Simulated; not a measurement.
Run report: LaSb₂Au, single-point calculation

LaSb₂Au (P4/nmm, 8 atoms in the cell), computed with DFT PBE, scalar-relativistic, plane waves, PAW, no spin polarisation.

The structure was built on a prototype by a generator; it need not be a known phase. Figures and captions count atoms from 1; the log counts them from 0 in places.

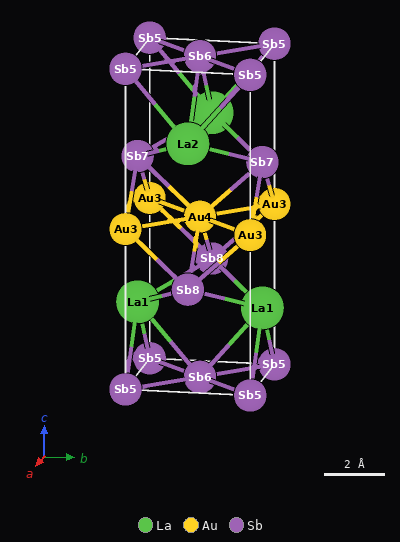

*The input geometry (ball-and-stick view of the cell of the calculation, seen slightly off an axis; atoms are numbered from 1 in the order of the input). An atom can appear more than once, as a periodic image.*

Near neighbours in the periodic cell (some may lie outside the picture): La has 8 Sb at 3.23 to 3.31 Å; Au has 4 Au at 3.04 Å and 4 Sb at 2.94 Å; Sb has 4 La at 3.31 Å and 4 Sb at 3.04 Å; Sb has 4 Au at 2.94 Å and 4 La at 3.23 Å.

Input file:
```yaml
crystal:
  lattice:
    - [4.30129231, 0.0, 0.0]
    - [0.0, 4.30129231, 0.0]
    - [0.0, 0.0, 11.20658998]
  atoms:
    - { symbol: La, position: [0.5, 0.0, 0.2246] }
    - { symbol: La, position: [0.0, 0.5, 0.7754] }
    - { symbol: Au, position: [0.0, 0.0, 0.5] }
    - { symbol: Au, position: [0.5, 0.5, 0.5] }
    - { symbol: Sb, position: [0.0, 0.0, 0.0] }
    - { symbol: Sb, position: [0.5, 0.5, 0.0] }
    - { symbol: Sb, position: [0.5, 0.0, 0.6793] }
    - { symbol: Sb, position: [0.0, 0.5, 0.3207] }
basis:
  ecutwfc: 420
kpoints:
  mp_grid: { grid: [4, 4, 2] }
hamiltonian:
  xc: pbe
scf:
  occupations: { method: gaussian, width: 0.1 }
output:
  forces: true
  stress: true
  eigenvalues: true
```

Machine: 8 threads of Arm Neoverse V2, 24 GiB of memory available, shared host.

Launched with:
```bash
dft run input.yaml --threads 8 --pin off --max-ram 14336MiB --backend cpu --events-out ev --progress --plain --runs-dir out
```

Output:
```
Engine: dft, aarch64-unknown-linux-gnu
Pseudopotentials: kind: paw
Pseudopotential: La, paw, valence charge 11, recommended cutoff 420 eV (normal), La.paw
Pseudopotential: Au, paw, valence charge 19, recommended cutoff 420 eV (normal), Au.paw
Pseudopotential: Sb, paw, valence charge 15, recommended cutoff 420 eV (normal), Sb.paw
Functional definition: PBE
  parameter kappa = 0.804
  parameter beta = 0.06672455060314922
  exchange = pbe_x(kappa = kappa, mu = beta*pi^2/3)
  correlation = pbe_c(beta = beta)
Crystal: 8 atoms, lattice volume = 207.334 Å³
Basis set: ecut = 420 eV, 4021 PW (Γ), exchange–correlation on 60×60×150 points (8 copies of the dense FFT grid, shifted against one another)
Bands: 72, of which v1, the nominal top of the filled ones, is band 60 counted from 1 (59 counted from 0)
Symmetry: 16 space group operations
Space group: P4/nmm (ITA 129), of the structure as read, at distance tolerance 5.9e-5 Å
k-points: 12 of 32
Non-local potential: La, projectors of the file, l = 0: 3, l = 1: 2, l = 2: 2, l = 3: 3
Non-local potential: Au, projectors of the file, l = 0: 3, l = 1: 2, l = 2: 2, l = 3: 1
Non-local potential: Sb, projectors of the file, l = 0: 2, l = 1: 2, l = 2: 2, l = 3: 2
PAW form: soft (Blöchl's): semilocal exchange-correlation on the pseudo side does not see the compensation charge
PAW one-centre angular grid: La, 590 points (default); XC on 64 Gauss nodes
PAW one-centre angular grid: Au, 590 points (default); XC on 64 Gauss nodes
PAW one-centre angular grid: Sb, 590 points (default); XC on 64 Gauss nodes
Initial density: superposition of atomic densities (neutral atoms: chi_scale 0, normalization atom), corrected by the library's trained network
Initial wavefunctions: pseudopotential atomic-orbital guess
Functional: x = pbe(κ = 0.804, μ = 0.2195149727645171), c = pbe(β = 0.06672455060314922)
SCF iter   1: F=—  HF=-64742.566645 eV  |F-HF|=—  |Δ(HF+E_count)|=         —  Δρ=3.52e-3  dr2=2.32e-2  ethr=1.77e-3  ⟨swp⟩=6.5  Hψ=3200  notcnv=0
preconditioner: auto → Resta (q_TF=auto, 2.491 Å⁻¹)  ε∞=6.5  [insulator: Δε(μ)=0.180 eV  Ē_g=8.538 eV  σ=0.100 eV  W_gap=0.80  n_scr=56 (ndim 8)  ℏωp=20.0 eV  f_vac=0.000  D(μ)=1.31/eV (n_scr^D=2)  ε∞_Penn≈6.5]
SCF iter   2: F=—  HF=-64742.568533 eV  |F-HF|=—  |Δ(HF+E_count)|=   1.89e-3  Δρ=1.97e-3  dr2=5.47e-3  ethr=1.94e-5  ⟨swp⟩=2.7  Hψ=1780  notcnv=0  defer=86
SCF iter   3: F=—  HF=-64742.570292 eV  |F-HF|=—  |Δ(HF+E_count)|=   1.76e-3  Δρ=5.77e-4  dr2=1.18e-3  ethr=4.56e-6  ⟨swp⟩=2.1  Hψ=1439  notcnv=0  defer=50
automatic band count: iteration 3 solves 69 bands in place of 72: the levels show a gap, and the empty bands left out lie too high to hold charge; the band table lists the bands solved (type scf.n_extra_bands for more)
SCF iter   4: F=—  HF=-64742.570361 eV  |F-HF|=—  |Δ(HF+E_count)|=   6.84e-5  Δρ=2.09e-4  dr2=8.54e-5  ethr=9.86e-7  ⟨swp⟩=2.0  Hψ=1078  notcnv=0  defer=50
SCF iter   5: F=—  HF=-64742.570293 eV  |F-HF|=—  |Δ(HF+E_count)|=   6.78e-5  Δρ=6.36e-5  dr2=1.13e-5  ethr=7.12e-8  ⟨swp⟩=2.0  Hψ=1528  notcnv=0  defer=50
SCF iter   6: F=—  HF=-64742.570293 eV  |F-HF|=—  |Δ(HF+E_count)|=   3.58e-9  Δρ=2.19e-5  dr2=1.08e-6  ethr=9.45e-9  ⟨swp⟩=2.2  Hψ=1481  notcnv=0  defer=50
SCF iter   7: F=-64742.570293 eV  HF=-64742.570293 eV  |F-HF|=1.15e-8  |Δ(HF+E_count)|=   3.84e-7  Δρ=4.73e-6  dr2=4.98e-8  ethr=8.33e-11  ⟨swp⟩=11.8  Hψ=4980  notcnv=0
SCF 1 converged in 7 iterations: F = -64742.570293 eV  dr2 = 4.98e-8
  greatest PAW one-centre occupation: 1.000 electrons in one spin orbital (limit 2), on the Au atom at site 3 (counted from 0), in its partial waves of l = 0
```

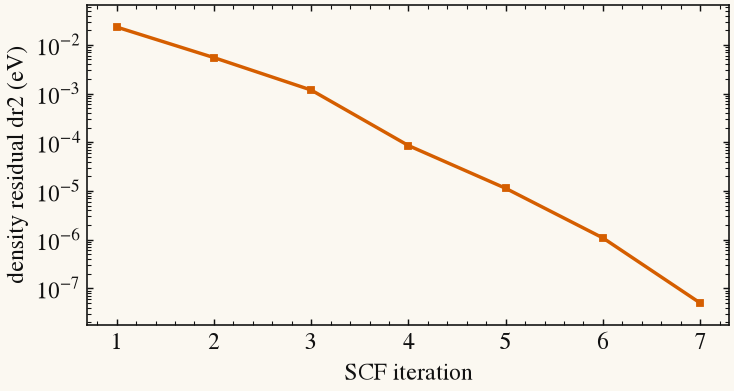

*Convergence of the self-consistent field: density residual dr2 against the SCF iteration.*

The residual falls at every step.

```
SCF converged after 7 iterations
Free energy (F): -64742.570293 eV
Harris-Foulkes:  -64742.570293 eV  (|F-HF|=1.15e-8)
Internal energy: -64742.564971 eV  (E = F + TS)
E sigma→0 (E₀):  -64742.567632 eV
Entropy (-TS):   -0.005322 eV (-0.665 meV/atom)
Fermi energy:    12.975363 eV
--- Per-component energies (eV) ---
  E_band       = -1197.418754
  E_kinetic    = 2428.062697
  E_local      = -13105.643312  (includes V_loc(G=0)·N_el)
  E_nonlocal   = 1792.343852
  E_hartree    = 5880.568919
  E_xc         = -1291.837750
  E_vxc        = -1235.460402  (∫ρ·V_xc dr)
  E_paw        = -48553.394164  (= ΣΔE_a)
  E_vpaw       = -2837.863085  (= ΣTr[D̂ρ^β])
  E_aug_tail   = 0.002828  (compensation charges beyond the density's cutoff)
  E_ewald      = -11892.668041
  E_smearing   = -0.005322  (= −TS)
  E_closure    = -0.000000  (closes the sum)
  Σ components = -64742.570293   (vs F -64742.570293, Δ=0.00e0)
--- Forces (eV/Å), atoms counted from 1 ---
  atom   1  La     0.00000000     0.00000000     0.97876563
  atom   2  La     0.00000000     0.00000000    -0.97876563
  atom   3  Au     0.00000000     0.00000000     0.00000000
  atom   4  Au     0.00000000     0.00000000     0.00000000
  atom   5  Sb     0.00000000     0.00000000     0.00000000
  atom   6  Sb     0.00000000     0.00000000     0.00000000
  atom   7  Sb     0.00000000     0.00000000    -0.46259701
  atom   8  Sb     0.00000000     0.00000000     0.46259701
  max |Σ_I F_I| component: 1.11e-16 eV/Å
--- Stress (GPa, compression-positive) ---
        3.736672       0.000000       0.000000
        0.000000       3.736672       0.000000
        0.000000       0.000000      -0.453824
  P = ⅓ Tr σ = 2.3398 GPa (23.398 kbar)
--- Band table (eV; the first three rows and the last of 12) ---
  k-point 0: bands = ["-92.1621", "-92.1587", "-43.6449", "-43.6348", "-43.6212", "-43.6212", "-43.5656", "-43.5656", "-19.3145", "-19.3134", "-15.8623", "-15.7728", "-15.6460", "-15.6111", "-15.6111", "-15.5945", "-15.5594", "-15.5524", "-15.5524", "-15.4825", "-15.4252", "-15.4251", "-15.4127", "-15.4127", "-15.4124", "-15.4124", "-15.3689", "-15.3688", "-15.3546", "-15.3536", "-3.3308", "-3.1934", "-3.0060", "-3.0060", "-2.9981", "-2.9981", "1.6959", "3.1187", "3.6438", "7.1702", "7.2223", "7.6993", "7.9336", "8.2404", "8.2404", "9.3845", "9.4660", "9.6107", "9.6107", "9.8830", "9.8945", "9.8945", "10.3771", "11.1530", "11.8371", "11.9229", "12.1262", "12.1262", "13.5310", "13.5310", "13.6146", "14.4558", "14.5687", "14.9970", "15.1240", "15.1240", "15.2233", "15.2233", "15.3695"]
  k-point 1: bands = ["-92.1621", "-92.1587", "-43.6450", "-43.6348", "-43.6212", "-43.6212", "-43.5656", "-43.5656", "-19.3144", "-19.3135", "-15.8623", "-15.7728", "-15.6460", "-15.6111", "-15.6111", "-15.5945", "-15.5594", "-15.5524", "-15.5524", "-15.4825", "-15.4252", "-15.4251", "-15.4127", "-15.4127", "-15.4123", "-15.4123", "-15.3690", "-15.3688", "-15.3547", "-15.3536", "-3.3190", "-3.2065", "-3.0067", "-3.0067", "-2.9974", "-2.9974", "1.7437", "2.9279", "3.8098", "7.1001", "7.1719", "7.8486", "7.9336", "8.2364", "8.2364", "9.1350", "9.3641", "9.6108", "9.6108", "9.9163", "9.9163", "10.3771", "10.5693", "11.1530", "11.3185", "11.9907", "12.0438", "12.0438", "13.3509", "13.6372", "13.6372", "14.4602", "14.5843", "15.1259", "15.1259", "15.1759", "15.1759", "15.2275", "15.3630"]
  k-point 2: bands = ["-92.1616", "-92.1592", "-43.6435", "-43.6363", "-43.6133", "-43.6131", "-43.5740", "-43.5738", "-19.3070", "-19.3063", "-15.8197", "-15.7526", "-15.6629", "-15.6056", "-15.6026", "-15.6025", "-15.5773", "-15.5611", "-15.5610", "-15.4982", "-15.4251", "-15.4250", "-15.4125", "-15.4123", "-15.4123", "-15.4120", "-15.3703", "-15.3701", "-15.3526", "-15.3518", "-3.2704", "-3.2054", "-3.1890", "-3.1595", "-2.9811", "-2.9755", "2.1994", "3.4244", "3.9110", "5.5668", "7.7125", "8.0723", "8.1713", "8.2210", "8.4496", "8.8373", "9.3498", "9.3972", "9.5479", "10.0678", "10.1102", "10.2214", "10.4657", "10.8841", "11.1997", "11.3954", "12.2699", "12.3455", "12.6036", "12.7475", "14.0581", "14.3655", "14.5564", "14.6323", "14.6415", "14.9820", "15.2764", "15.2786", "15.2790"]
  k-point 11: bands = ["-92.1604", "-92.1604", "-43.6398", "-43.6398", "-43.6266", "-43.6266", "-43.5610", "-43.5610", "-19.2883", "-19.2883", "-15.7501", "-15.7501", "-15.7023", "-15.7023", "-15.6167", "-15.6167", "-15.5467", "-15.5467", "-15.5020", "-15.5020", "-15.4231", "-15.4231", "-15.4146", "-15.4146", "-15.4131", "-15.4131", "-15.3653", "-15.3653", "-15.3464", "-15.3464", "-3.2673", "-3.2673", "-3.2494", "-3.2494", "-3.1078", "-3.1078", "3.9349", "3.9349", "4.3048", "4.3048", "7.4858", "7.4858", "7.9221", "7.9221", "8.6163", "8.6163", "8.6405", "8.6405", "9.4010", "9.4010", "9.8872", "9.8872", "10.7444", "10.7444", "11.1893", "11.1893", "11.3187", "11.3187", "11.8635", "11.8635", "14.6889", "14.6889", "14.8904", "14.8904", "15.1782", "15.1782", "15.4171", "15.4171", "15.4235"]
```

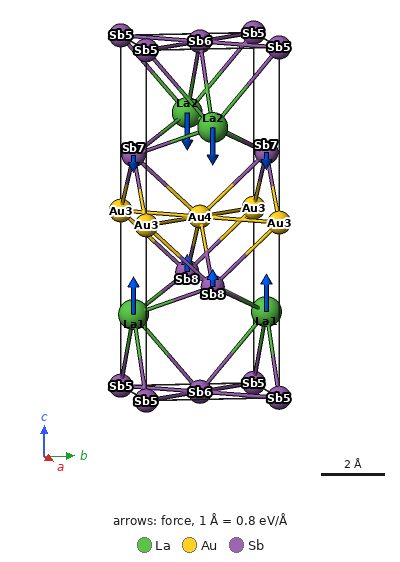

*Forces on the atoms as blue arrows (ball-and-stick view of the cell of the calculation, seen slightly off an axis; atoms are numbered from 1 in the order of the input).*

The largest act on La1, La2 (0.98 eV/Å); Sb7, Sb8 (0.46 eV/Å). The geometry is not a stationary point of this energy.

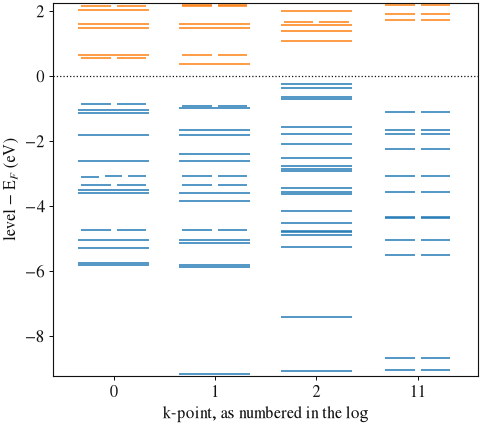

*Kohn–Sham levels near the Fermi level (dotted) at the few k-points that the log prints; levels within 0.02 eV of each other stand side by side.*

The system is metallic on the full mesh.

Key numbers:

| quantity | value |
| --- | --- |
| outcome | converged |
| space group (tolerance 0.01 Å) | P4/nmm (129) |
| electrons treated | 120 |
| free energy | −64742.5703 eV |
| Fermi energy | 12.975 eV |
| gap on the k-point mesh | none (metallic) |
| pressure | 2.34 GPa |
| largest force (length of the vector) | 0.979 eV/Å |
| wall time | 1.4 s (CPU time 9.7 s) |
| peak memory | 0.99 GiB |

Remarks:

Spin–orbit coupling is left out, which matters for Au.
